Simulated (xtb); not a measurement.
# Geometry relaxation, with input and output: Si$_{3}$H$_{6}$ (part 1 of 3)

Si$_{3}$H$_{6}$ (cyclo-(SiH2)3), computed with GFN1-xTB (xtb 6.7.1).

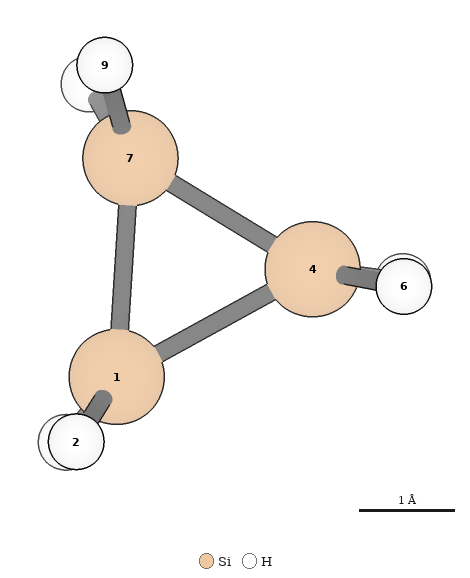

Figure 1. The starting structure (ball-and-stick view, seen on its broad side; atoms are numbered from 1 in the order of the input). Bond lengths as drawn: H–Si 1.44 to 1.51 Å and Si–Si 2.25 to 2.35 Å.

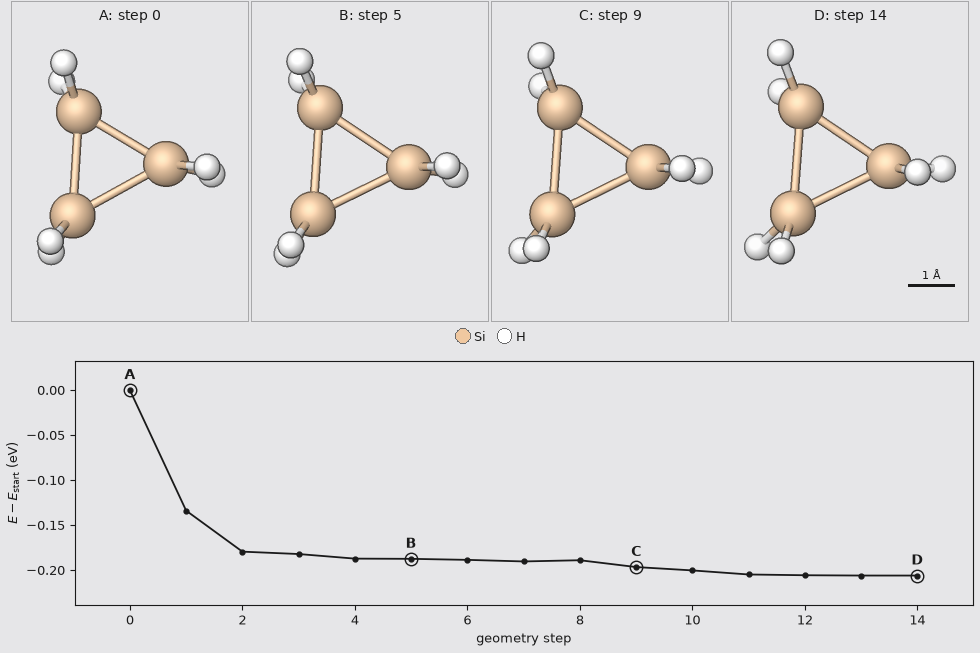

Figure 2. Frames of the relaxation (ball-and-stick view, seen at a tilt) above the curves, on which the letters mark them (steps are counted from 0).

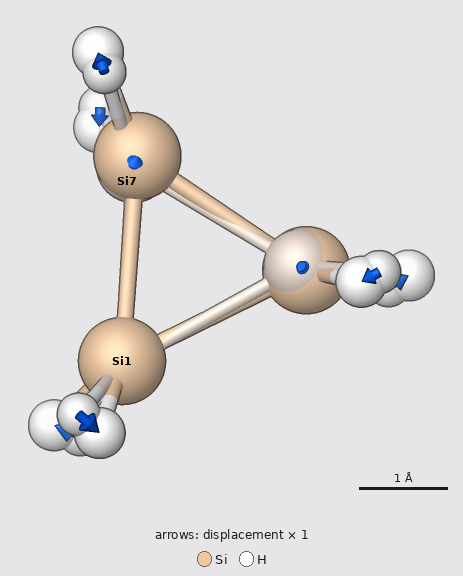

Figure 3. Start (faint) and end (solid) with the displacements as blue arrows, at true length (ball-and-stick view, seen at a tilt). The two geometries are laid on each other by the best rigid fit. The largest moves after the best rigid fit, 0.34 Å, are those of H2 and H3. Largest moves by element: H 0.34 Å, Si 0.18 Å. Among the contacts that change: Si4–Si7 2.246 → 2.342 Å, Si1–Si7 2.306 → 2.362 Å, Si1–H2 1.512 → 1.470 Å, Si7–H9 1.505 → 1.470 Å. Among the angles that change: Si1–Si7–H8 121.5° → 104.4°, Si4–Si7–H9 120.5° → 136.4°, Si1–Si4–H5 123.3° → 138.5°. After 14 geometry steps the energy has fallen by 0.206 eV. (Atoms are counted from 1 in the order of the input.)

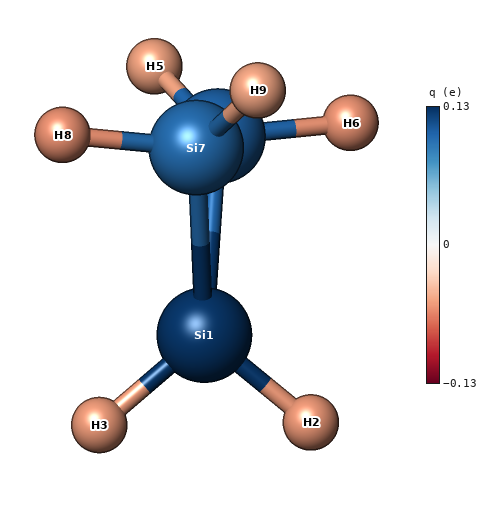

Figure 4. Mulliken charges, as the colour of each atom (ball-and-stick view, seen at an oblique angle; atoms are numbered from 1 in the order of the input). By element: Si +0.10 to +0.13 and H −0.06 to −0.05 e.

The input that produced these results follows, with the program's output.

### Input file (mol.xyz)
```
9

Si    -1.174150     0.106800     0.731140
H     -2.190460    -1.003330     0.877050
H     -1.569270     1.257170     1.494050
Si     0.053170     0.302300    -1.267910
H      0.273460     1.582970    -1.960310
H     -0.361360    -0.510330    -2.444540
Si     1.061250    -0.443720     0.595000
H      2.096600     0.364810     1.269750
H      1.700110    -1.806000     0.623160
```

### File xcontrol
```
$opt
   hessian=old
$end
```

Run as:
```bash
xtb -o normal --gfn 1 -c 0 --uhf 0 -I xcontrol -- mol.xyz | tee xtb.out
```

### Output
```
* xtb version 6.7.1
   ID    Z sym.   atoms
    1   14 Si     1, 4, 7
    2    1 H      2, 3, 5, 6, 8, 9

           -------------------------------------------------
          |                Calculation Setup                |
           -------------------------------------------------

          program call               : xtb -o normal --gfn 1 -c 0 --uhf 0 -I xcontrol -- mol.xyz
          coordinate file            : mol.xyz
          omp threads                :                     1

           -------------------------------------------------
          |                 G F N 1 - x T B                 |
           -------------------------------------------------

      * Hamiltonian:
        H0-scaling (s, p, d)           1.850000    2.250000    2.000000
        zeta-weighting                 0.000000
      * Dispersion:
        s8                             2.400000
        a1                             0.630000
        a2                             5.000000
        s9                             0.000000
      * Repulsion:
        kExp                           1.500000
        rExp                           1.000000
      * Coulomb:
        alpha                          2.000000
        third order                    atomic
        anisotropic                    false
      * Halogen bond correction:
        rad-scale                      1.300000
        damping                        0.440000

          ...................................................
          :                      SETUP                      :
          :.................................................:
          :  # basis functions                  42          :
          :  # atomic orbitals                  39          :
          :  # shells                           21          :
          :  # electrons                        18          :
          :  # halogen bonds                     0          :
          :  max. iterations                   250          :
          :  Hamiltonian                  GFN1-xTB          :
          :  restarted?                      false          :
          :  GBSA solvation                  false          :
          :  PC potential                    false          :
          :  electronic temp.          300.0000000     K    :
          :  accuracy                    1.0000000          :
          :  -> integral cutoff          0.2500000E+02      :
          :  -> integral neglect         0.1000000E-07      :
          :  -> SCF convergence          0.1000000E-05 Eh   :
          :  -> wf. convergence          0.2000000E-04 e    :
          :  Broyden damping             0.4000000          :
          :  net charge                          0          :
          :  unpaired electrons                  0          :
          ...................................................

 iter      E             dE          RMSdq      gap      omega  full diag
   1     -8.7542728 -0.875427E+01  0.512E+00    2.59       0.0  T
   2     -8.7737125 -0.194397E-01  0.289E+00    2.37       1.0  T
   3     -8.7746276 -0.915113E-03  0.536E-01    2.23       1.0  T
   4     -8.7751760 -0.548409E-03  0.307E-02    2.28       1.1  T
   5     -8.7751816 -0.564609E-05  0.107E-02    2.28       3.1  T
   6     -8.7751818 -0.148846E-06  0.273E-03    2.28      12.2  T
   7     -8.7751818 -0.338004E-07  0.354E-04    2.28      94.3  T
   8     -8.7751818 -0.360352E-09  0.408E-05    2.28     817.4  T
   9     -8.7751818 -0.178524E-11  0.328E-05    2.28    1015.2  T

   *** convergence criteria satisfied after 9 iterations ***

         #    Occupation            Energy/Eh            Energy/eV
      -------------------------------------------------------------
         1        2.0000           -0.6776833             -18.4407
       ...           ...                  ...                  ...
         3        2.0000           -0.6052114             -16.4686
         4        2.0000           -0.4909500             -13.3594
         5        2.0000           -0.4816996             -13.1077
         6        2.0000           -0.4786494             -13.0247
         7        2.0000           -0.4718913             -12.8408
         8        2.0000           -0.3989120             -10.8549
         9        2.0000           -0.3918894             -10.6639 (HOMO)
        10                         -0.3081415              -8.3850 (LUMO)
        11                         -0.2582707              -7.0279
        12                         -0.2459307              -6.6921
        13                         -0.2071939              -5.6380
        14                         -0.2027334              -5.5167
       ...                                ...                  ...
        39                          2.0366137              55.4191
      -------------------------------------------------------------
                  HL-Gap            0.0837479 Eh            2.2789 eV
             Fermi-level           -0.3500155 Eh           -9.5244 eV

 SCC (total)                   0 d,  0 h,  0 min,  0.015 sec
 SCC setup                      ...        0 min,  0.000 sec (  0.682%)
 Dispersion                     ...        0 min,  0.000 sec (  0.254%)
 classical contributions        ...        0 min,  0.000 sec (  0.112%)
 integral evaluation            ...        0 min,  0.004 sec ( 25.910%)
 iterations                     ...        0 min,  0.004 sec ( 26.598%)
 molecular gradient             ...        0 min,  0.007 sec ( 44.405%)
 printout                       ...        0 min,  0.000 sec (  1.888%)

         :::::::::::::::::::::::::::::::::::::::::::::::::::::
         ::                     SUMMARY                     ::
         :::::::::::::::::::::::::::::::::::::::::::::::::::::
         :: total energy              -8.694328363725 Eh    ::
         :: gradient norm              0.064005425121 Eh/a0 ::
         :: HOMO-LUMO gap              2.278896429225 eV    ::
         ::.................................................::
         :: SCC energy                -8.775181814954 Eh    ::
         :: -> electrostatic           0.008276324536 Eh    ::
         :: repulsion energy           0.084068866407 Eh    ::
         :: dispersion energy         -0.003215415179 Eh    ::
         :: halogen bond corr.         0.000000000000 Eh    ::
         :: add. restraining           0.000000000000 Eh    ::
         :: total charge               0.000000000000 e     ::
         :::::::::::::::::::::::::::::::::::::::::::::::::::::

      -----------------------------------------------------------
     |                   =====================                   |
     |                        A N C O P T                        |
     |                   =====================                   |
     |               Approximate Normal Coordinate               |
     |                Rational Function Optimizer                |
      -----------------------------------------------------------
      -----------------------------------------------------------
     |                   =====================                   |
     |                        A N C O P T                        |
     |                   =====================                   |
     |               Approximate Normal Coordinate               |
     |                Rational Function Optimizer                |
      -----------------------------------------------------------

          ...................................................
          :                      SETUP                      :
          :.................................................:
          :   optimization level            normal          :
          :   max. optcycles                   200          :
          :   ANC micro-cycles                  20          :
          :   degrees of freedom                21          :
          :.................................................:
          :   RF solver                   davidson          :
          :   write xtbopt.log                true          :
          :   linear?                        false          :
          :   energy convergence         0.5000000E-05 Eh   :
          :   grad. convergence          0.1000000E-02 Eh/α :
          :   maxmium RF displ.          1.0000000          :
          :   Hlow (freq-cutoff)         0.1000000E-01      :
          :   Hmax (freq-cutoff)         5.0000000          :
          :   S6 in model hess.         20.0000000          :
          ...................................................

generating ANC from exact Hessian ...
Using Lindh-Hessian (1995)
 Shifting diagonal of input Hessian by    9.3764916428709707E-003
 Lowest  eigenvalues of input Hessian
    0.000000    0.000000    0.000000    0.000000    0.000000    0.000000
    0.010000    0.010087    0.010282    0.010602    0.010874    0.011512
    0.015472    0.016720    0.017306    0.021261    0.026979    0.028018
 Highest eigenvalues
    0.401786    0.436134    0.483383    0.506128    0.522609    0.603888

........................................................................
.............................. CYCLE    1 ..............................
........................................................................

 iter      E             dE          RMSdq      gap      omega  full diag
   1     -8.7751818 -0.877518E+01  0.204E-06    2.28       0.0  T
   2     -8.7751818 -0.444089E-13  0.806E-07    2.28   41352.4  T
   3     -8.7751818 -0.888178E-14  0.330E-07    2.28  100000.0  T
     SCC iter.                  ...        0 min,  0.002 sec
     gradient                   ...        0 min,  0.007 sec
 * total energy  :    -8.6943284 Eh     change       -0.3353762E-11 Eh
   gradient norm :     0.0640053 Eh/α   predicted     0.0000000E+00 (-100.00%)
   displ. norm   :     0.4068494 α      lambda       -0.1684070E-01
   maximum displ.:     0.2262134 α      in ANC's #15, #10, #12, ...

........................................................................
.............................. CYCLE    2 ..............................
........................................................................

 iter      E             dE          RMSdq      gap      omega  full diag
   1     -8.7668228 -0.876682E+01  0.308E-01    2.29       0.0  T
   2     -8.7670810 -0.258109E-03  0.163E-01    2.30       1.0  T
   3     -8.7670890 -0.806994E-05  0.637E-02    2.30       1.0  T
   4     -8.7670981 -0.907269E-05  0.108E-02    2.30       3.1  T
   5     -8.7670982 -0.821663E-07  0.209E-03    2.30      15.9  T
   6     -8.7670982 -0.343096E-08  0.219E-04    2.30     152.3  T
   7     -8.7670982 -0.110987E-09  0.616E-05    2.30     541.0  T
   8     -8.7670982 -0.672706E-11  0.170E-05    2.30    1966.5  T
     SCC iter.                  ...        0 min,  0.003 sec
     gradient                   ...        0 min,  0.008 sec
 * total energy  :    -8.6992478 Eh     change       -0.4919483E-02 Eh
   gradient norm :     0.0258883 Eh/α   predicted    -0.9814132E-02 (  99.50%)
   displ. norm   :     0.2607843 α      lambda       -0.3664680E-02
   maximum displ.:     0.1169049 α      in ANC's #10, #12, #15, ...

........................................................................
.............................. CYCLE    3 ..............................
........................................................................
```

The xtb run behind this (9 atoms in its input) took 0.36 s of wall time on one thread of Intel Xeon at 2.5 GHz (Skylake/Cascade Lake). The host was shared, so the time is rough.
